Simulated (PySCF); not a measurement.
**Run report: CH$_{3}$FGe, geometry relaxation**

CH$_{3}$FGe, SMILES F[C][GeH3], computed with PBE0-D3(BJ)/def2-SVP geometry optimisation, gas phase (PySCF 2.14.0).

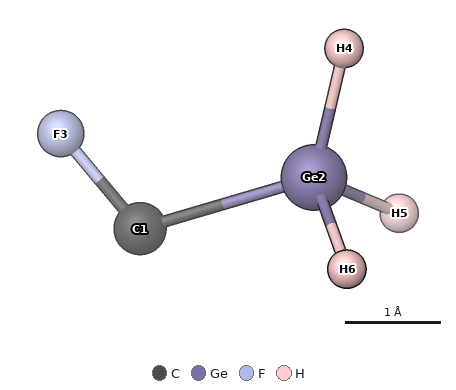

*The input geometry (ball-and-stick view, seen at a tilt; atoms are numbered from 1 in the order of the input). Sticks mark near contacts.*

Bond lengths as drawn: C–F 1.30 Å, C–Ge 2.00 Å and Ge–H 1.48 to 1.50 Å.

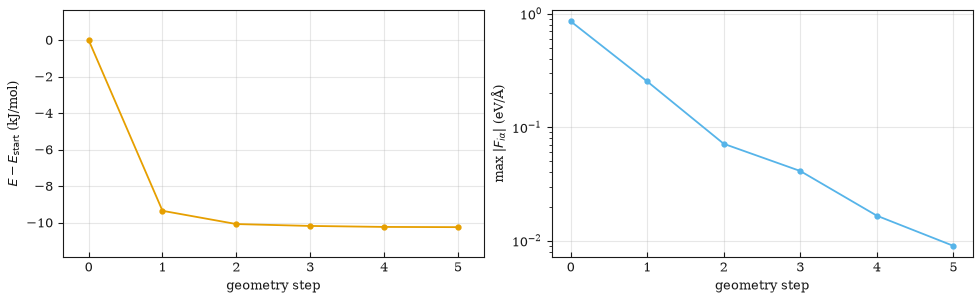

*Progress of the relaxation, step by step (steps are counted from 0).*

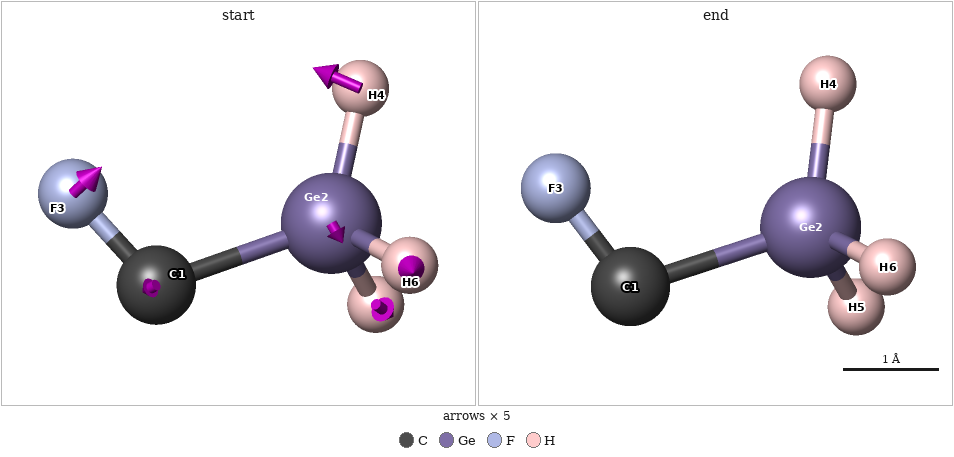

*Before (left) and after (right) the relaxation, at one scale (ball-and-stick view, seen at a tilt). The pink arrows give the displacements, magnified 5 times.*

The largest move after the best rigid fit is that of H4, 0.11 Å. Largest moves by element: H 0.11 Å, F 0.09 Å, Ge 0.05 Å, C 0.04 Å. Among the contacts that change: Ge2–H4 1.476 → 1.544 Å, Ge2–H5 1.497 → 1.539 Å, C1–Ge2 1.996 → 2.032 Å. Among the angles that change: C1–Ge2–H4 122.8° → 116.3°, H5–Ge2–H6 104.7° → 108.6°, Ge2–C1–F3 111.8° → 108.7°. The energy falls by 10.2 kJ/mol in 5 geometry steps. The largest force component goes from 0.86 to 0.009 eV/Å. (Atoms are counted from 1 in the order of the input.)

The input and output of the run follow.

**Input**
```
{"job": {"xc": "PBE0", "basis": "def2-SVP", "d3": "d3bj", "grid": 2, "kind": "geom", "shake": 0.01}, "charge": 0, "multiplicity": 1}
C      0.626360    -1.338258     0.363791
Ge    -0.117737     0.400671    -0.275025
F      0.206359    -1.634540     1.561373
H     -0.976801     1.258426     0.564148
H     -0.799838     0.077343    -1.567895
H      1.082697     1.204352    -0.669481
```

The first line tells a small driver script what to run in PySCF; the rest is the geometry in Å.

Launched with:
```bash
OMP_NUM_THREADS=1 python <driver script> task.json out
```

**The program's output**
```
step   0  E = -2215.81749138  max force = 0.016683
step   1  E = -2215.82105375  max force = 0.004923
step   2  E = -2215.82133033  max force = 0.001388
step   3  E = -2215.82136952  max force = 0.000800
step   4  E = -2215.82139004  max force = 0.000322
step   5  E = -2215.82139466  max force = 0.000176
optimisation converged
```

**Trajectory as extended XYZ (Å, eV, eV/Å), 6 frames, from step=0 to step=5**
```
6
Properties=species:S:1:pos:R:3:forces:R:3 step=0 energy=-60295.46511
C     0.6264   -1.3383    0.3638    0.0852  -0.4189   0.2894
Ge   -0.1177    0.4007   -0.2750    0.3973  -0.3969  -0.1597
F     0.2064   -1.6345    1.5614    0.0293   0.1382  -0.1998
H    -0.9768    1.2584    0.5642   -0.8320   0.6127   0.8579
H    -0.7998    0.0773   -1.5679   -0.4475  -0.2954  -0.6466
H     1.0827    1.2044   -0.6695    0.7678   0.3603  -0.1412
6
Properties=species:S:1:pos:R:3:forces:R:3 step=1 energy=-60295.56204
C     0.6058   -1.3805    0.4603   -0.1622   0.2532   0.0108
Ge   -0.0874    0.3685   -0.3551    0.0665   0.0384  -0.1612
F     0.1608   -1.4087    1.6829    0.0736  -0.1301   0.0154
H    -0.9963    1.2062    0.5844    0.0818  -0.0960  -0.0968
H    -0.8402   -0.0022   -1.6611    0.1010   0.0441   0.1866
H     1.1782    1.1848   -0.7343   -0.1607  -0.1096   0.0452
6
Properties=species:S:1:pos:R:3:forces:R:3 step=2 energy=-60295.56957
C     0.5975   -1.3684    0.4589   -0.0517   0.0714   0.0153
Ge   -0.0875    0.3738   -0.3568    0.0192  -0.0269   0.0444
F     0.1696   -1.4253    1.6864    0.0331  -0.0139  -0.0648
H    -0.9944    1.2070    0.5737   -0.0071   0.0103  -0.0135
H    -0.8340    0.0006   -1.6502    0.0054  -0.0214   0.0115
H     1.1697    1.1804   -0.7350    0.0011  -0.0195   0.0071
6
Properties=species:S:1:pos:R:3:forces:R:3 step=3 energy=-60295.57064
C     0.5954   -1.3624    0.4532   -0.0076   0.0181  -0.0086
Ge   -0.0889    0.3767   -0.3529   -0.0031  -0.0092   0.0411
F     0.1745   -1.4309    1.6812    0.0096  -0.0131  -0.0083
H    -0.9979    1.2139    0.5705   -0.0110   0.0188  -0.0025
H    -0.8324   -0.0056   -1.6433   -0.0091  -0.0181  -0.0183
H     1.1703    1.1762   -0.7317    0.0212   0.0036  -0.0034
6
Properties=species:S:1:pos:R:3:forces:R:3 step=4 energy=-60295.57120
C     0.5946   -1.3577    0.4482    0.0160  -0.0153  -0.0095
Ge   -0.0916    0.3806   -0.3479   -0.0143   0.0061   0.0166
F     0.1812   -1.4420    1.6771   -0.0043  -0.0035   0.0091
H    -1.0033    1.2261    0.5661   -0.0034   0.0122  -0.0020
H    -0.8319   -0.0125   -1.6378   -0.0036  -0.0044  -0.0103
H     1.1719    1.1735   -0.7287    0.0096   0.0049  -0.0039
6
Properties=species:S:1:pos:R:3:forces:R:3 step=5 energy=-60295.57132
C     0.5957   -1.3572    0.4466    0.0090  -0.0078  -0.0023
Ge   -0.0931    0.3823   -0.3453   -0.0074   0.0039   0.0038
F     0.1838   -1.4483    1.6755   -0.0038  -0.0019   0.0043
H    -1.0056    1.2329    0.5638    0.0012   0.0031  -0.0014
H    -0.8317   -0.0147   -1.6358   -0.0008   0.0006  -0.0026
H     1.1719    1.1729   -0.7278    0.0018   0.0021  -0.0018
```

**Key numbers**

- outcome: converged
- total energy: −2215.821395 hartree
- dipole moment: 1.37 D
- point group: C1
- hardware: 1 CPU thread, shared host
- wall time: 27 s
- peak memory: 0.38 GiB

Hardware: one thread of Arm Neoverse N1. The machine was shared with other jobs.
